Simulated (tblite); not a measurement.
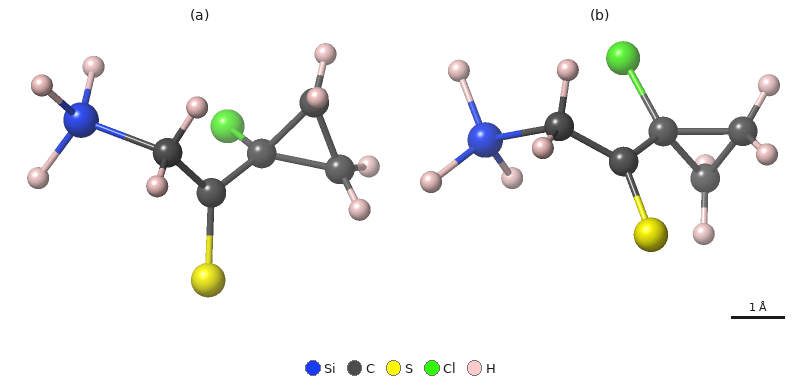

The structure of C5H9ClSSi before (left) and after (right) a relaxation, at one scale.

Style: ball-and-stick. Shown at a tilt.

The calculation used GFN2-xTB geometry optimisation, gas phase (tblite). 

Summarise the run.

Answer. Over 147 geometry steps the energy falls by 38.7 kJ/mol. An H atom moves most after the best rigid fit: 2.06 Å. By element the largest moves are H 2.06 Å, S 1.98 Å, Cl 1.84 Å, C 0.97 Å, Si 0.61 Å. Near-neighbour distances that change, for instance: Cl–Si 3.954 → 3.219 Å, C–Si 1.876 → 1.938 Å, C–C 1.505 → 1.463 Å, C–S 1.670 → 1.638 Å. Among the angles between lasting bonds that change: Si–C–C 115.0° → 110.0°, H–Si–H 107.8° → 111.4°, C–C–H 119.6° → 116.3°. Among other motions, torsion angles change about C–C by about 85°, C–Si by about 60°.

The GFN2-xTB geometry optimisation behind this (17 atoms in its input) took 2.5 s of wall time on one thread of Arm Neoverse N1, with a peak memory of 0.18 GiB. The host was shared, so the time is rough.
